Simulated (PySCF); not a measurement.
# Two runs on C$_{2}$H$_{7}$NSi

System: C$_{2}$H$_{7}$NSi, SMILES C=N[SiH2]C.
Method of run 1: GIAO PBE0/6-31G NMR shielding, non-relativistic, gas phase (PySCF 2.14.0).

The geometry comes from this level: PBE0-D3(BJ)/def2-SVP. Text and figures count atoms from 1; the logs count them from 0 in places.

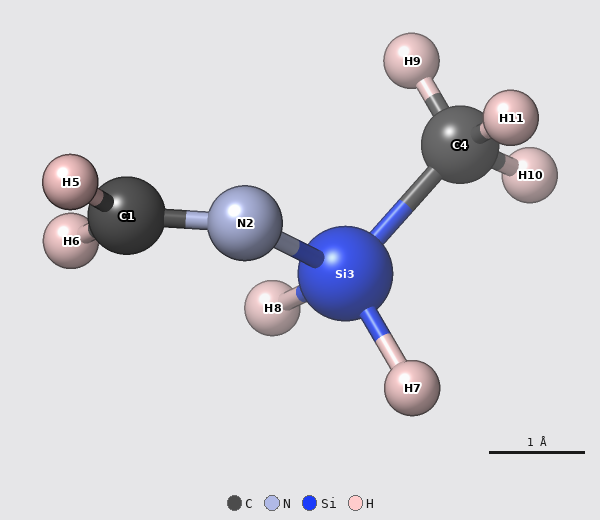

Fig. 1: The input geometry (ball-and-stick view, seen at a tilt; atoms are numbered from 1 in the order of the input). Bond lengths as drawn: C–H 1.10 to 1.11 Å, C–N 1.26 Å, C–Si 1.87 Å, H–Si 1.49 to 1.51 Å and N–Si 1.76 Å.

**The input, run 1**
```
{"job": {"kind": "nmr", "xc": "PBE0", "basis": "6-31G", "pop": true}, "charge": 0, "multiplicity": 1}
C      2.190306     0.242155     0.309636
N      1.145681     0.527023    -0.336349
Si    -0.258594    -0.519923    -0.506808
C     -1.754797     0.383571     0.158143
H      3.026834     0.964314     0.375237
H      2.357882    -0.717564     0.848203
H     -0.418099    -0.799350    -1.964990
H     -0.060095    -1.824960     0.216296
H     -1.649772     0.572382     1.237443
H     -2.670652    -0.206189    -0.001402
H     -1.870782     1.352117    -0.351193
```

The first line tells a small driver script what to run in PySCF; the rest is the geometry in Å.

Command:
```bash
OMP_NUM_THREADS=1 python <driver script> task.json out
```

Hardware: 1 CPU thread, shared host.

**Output (run 1)**
```
coarse grid: 9200 points
cycle   1  E = -424.2618830137  dE =  2.011e-01  |g| = 4.412e-01  |ddm| = 2.888e+00
cycle   2  E = -424.1770461709  dE =  8.484e-02  |g| = 7.436e-01  |ddm| = 1.228e+00
cycle   3  E = -424.3103799384  dE = -1.333e-01  |g| = 1.087e-01  |ddm| = 7.898e-01
cycle   4  E = -424.3132884959  dE = -2.909e-03  |g| = 2.307e-02  |ddm| = 1.057e-01
cycle   5  E = -424.3134170981  dE = -1.286e-04  |g| = 4.652e-03  |ddm| = 2.509e-02
cycle   6  E = -424.3134234958  dE = -6.398e-06  |g| = 1.088e-03  |ddm| = 6.859e-03
final grid: 82944 points
cycle   7  E = -424.2708837872  dE = -6.669e-06  |g| = 5.390e-03  |ddm| = 1.166e-02
cycle   8  E = -424.2708800544  dE =  3.733e-06  |g| = 6.691e-03  |ddm| = 1.124e-02
cycle   9  E = -424.2708912431  dE = -1.119e-05  |g| = 1.242e-03  |ddm| = 6.655e-03
cycle  10  E = -424.2708916093  dE = -3.662e-07  |g| = 1.235e-04  |ddm| = 1.066e-03
cycle  11  E = -424.2708916127  dE = -3.393e-09  |g| = 4.516e-05  |ddm| = 1.617e-04
cycle  12  E = -424.2708916133  dE = -5.596e-10  |g| = 1.051e-05  |ddm| = 6.001e-05
converged SCF energy = -424.2708916133

GIAO shielding tensors (ppm)
atom      isotropic    diamagn.    paramagn.     s11        s22        s33       span
  0 C       37.901     254.749    -216.848    -50.832     25.486    139.048    189.880
  1 N     -134.100     331.383    -465.483   -553.441   -144.519    295.661    849.102
  2 Si     438.648     881.842    -443.194    382.336    439.719    493.890    111.555
  3 C      202.596     253.031     -50.435    194.833    203.160    209.795     14.963
  4 H       23.385      27.963      -4.578     22.753     23.356     24.046      1.292
  5 H       23.189      29.501      -6.312     21.099     23.454     25.014      3.915
  6 H       27.369      29.739      -2.371     24.231     25.544     32.330      8.099
  7 H       27.828      29.961      -2.133     24.803     25.815     32.866      8.063
  8 H       32.181      30.331       1.850     27.501     29.571     39.471     11.970
  9 H       32.320      29.697       2.623     27.704     29.034     40.223     12.520
 10 H       31.577      29.854       1.723     26.973     28.805     38.953     11.980
```

The input of run 2 differs as follows (lines with − go, lines with + come):
```diff
-"basis": "6-31G"
+"basis": "STO-3G"
```

What does this change do to the results?

The total energy of run 2 is 3080.3 kcal/mol higher, which measures the change of settings and not a stability. The HOMO goes from −6.63 to −3.96 eV. The LUMO goes from −0.43 to 3.02 eV. The dipole moment goes from 1.45 to 1.29 D. Of all shieldings, the largest change is that of N2, by +119.1 ppm. The number of SCF iterations is the same. The basis functions go from 54 to 31.

**Output (run 2)**
```
coarse grid: 9200 points
cycle   1  E = -419.2970353647  dE =  8.637e-02  |g| = 5.146e-01  |ddm| = 3.938e+00
cycle   2  E = -419.1551496571  dE =  1.419e-01  |g| = 8.882e-01  |ddm| = 1.617e+00
cycle   3  E = -419.3823199774  dE = -2.272e-01  |g| = 6.699e-02  |ddm| = 1.017e+00
cycle   4  E = -419.3836943294  dE = -1.374e-03  |g| = 2.092e-02  |ddm| = 1.121e-01
cycle   5  E = -419.3838124046  dE = -1.181e-04  |g| = 4.209e-03  |ddm| = 2.576e-02
cycle   6  E = -419.3838179532  dE = -5.549e-06  |g| = 7.903e-04  |ddm| = 5.774e-03
final grid: 82944 points
cycle   7  E = -419.3620721112  dE = -5.319e-06  |g| = 3.040e-03  |ddm| = 1.122e-02
cycle   8  E = -419.3620727362  dE = -6.251e-07  |g| = 2.800e-03  |ddm| = 8.117e-03
cycle   9  E = -419.3620750788  dE = -2.343e-06  |g| = 6.166e-04  |ddm| = 3.965e-03
cycle  10  E = -419.3620751866  dE = -1.077e-07  |g| = 9.418e-05  |ddm| = 7.406e-04
cycle  11  E = -419.3620751892  dE = -2.639e-09  |g| = 1.290e-05  |ddm| = 1.293e-04
cycle  12  E = -419.3620751893  dE = -6.298e-11  |g| = 1.504e-06  |ddm| = 2.492e-05
converged SCF energy = -419.3620751893

GIAO shielding tensors (ppm)
atom      isotropic    diamagn.    paramagn.     s11        s22        s33       span
  0 C      110.904     253.774    -142.870     17.580    132.086    183.046    165.467
  1 N      -14.997     317.278    -332.275   -449.697     18.641    386.065    835.763
  2 Si     543.011     869.236    -326.225    494.619    541.055    593.358     98.739
  3 C      236.716     246.107      -9.391    228.955    237.681    243.511     14.556
  4 H       24.580      29.435      -4.855     24.195     24.409     25.137      0.942
  5 H       25.375      31.666      -6.292     21.709     25.912     28.503      6.794
  6 H       29.612      31.219      -1.607     26.262     27.075     35.498      9.236
  7 H       29.926      32.619      -2.693     26.492     27.365     35.920      9.428
  8 H       32.435      30.836       1.599     27.204     29.281     40.819     13.615
  9 H       32.339      29.441       2.898     27.022     28.810     41.184     14.162
 10 H       32.010      30.041       1.970     26.688     28.847     40.495     13.808
```

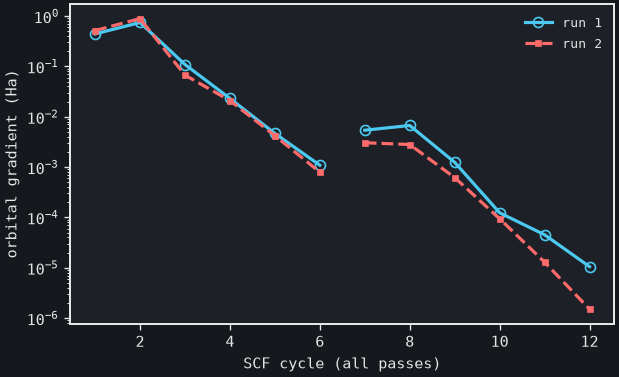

Fig. 2: Convergence of the two runs: orbital gradient against the SCF cycle. A break in a curve parts two SCF passes (coarse and final grid). Run 1 takes 12 cycles in all, and run 2 takes 12.

**The two runs side by side**

```csv
quantity,run 1,run 2
outcome,converged,converged
total energy (hartree),−424.270892,−419.362075
HOMO (eV),−6.63,−3.96
LUMO (eV),−0.43,3.02
dipole moment (D),1.45,1.29
shielding of C1 (ppm),37.9,110.9
shielding of N2 (ppm),−134.1,−15.0
shielding of Si3 (ppm),438.6,543.0
shielding of C4 (ppm),202.6,236.7
shielding of H6 (ppm),23.2,25.4
shielding of H7 (ppm),27.4,29.6
shielding of H8 (ppm),27.8,29.9
SCF iterations,12,12
basis functions,54,31
wall time (shared host),3.9 s,2 s
```

Hardware for the timed runs behind this: one thread of Arm Neoverse V2. The machines were shared with other jobs.
